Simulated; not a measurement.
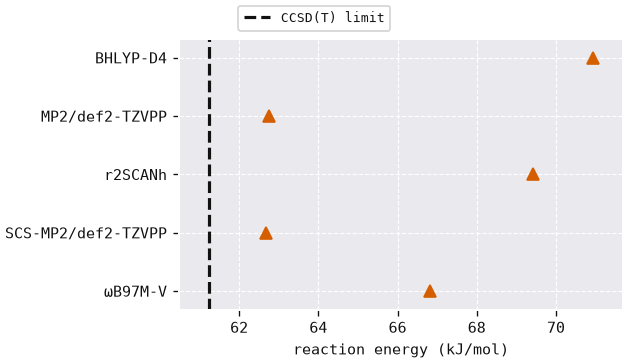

Electronic reaction energy of GaBrCl₂ ([Cl][Ga]([Cl])[Br]) + NH₃ (N) → GaNH₂BrCl ([NH2][Ga]([Cl])[Br]) + HCl (Cl) (SMILES in brackets) at several levels (functionals in def2-TZVPP unless a basis is named), isolated molecules at PBE0-D4 triple-zeta geometries, minima by their frequencies, no zero-point or thermal terms. The line is frozen-core CCSD(T) at the basis limit (MP2 extrapolated from triple and quadruple zeta, plus CCSD(T) less MP2 in a smaller set). No dispersion term is added to r2SCANh. The distance of MP2/def2-TZVPP and SCS-MP2/def2-TZVPP to the limit includes basis error.

What range do the values span, the line included?

From 61.2 kJ/mol (CCSD(T) limit) to 70.9 kJ/mol (BHLYP-D4).

Which level comes closest to the line (CCSD(T) limit), and which misses most?

Closest SCS-MP2/def2-TZVPP (62.7 kJ/mol), against 61.2 kJ/mol; farthest BHLYP-D4 (70.9 kJ/mol).

Known limits of this run: no scalar relativity up to krypton; outer-core shells are correlated without core-valence functions, which makes the correlated values less sure.
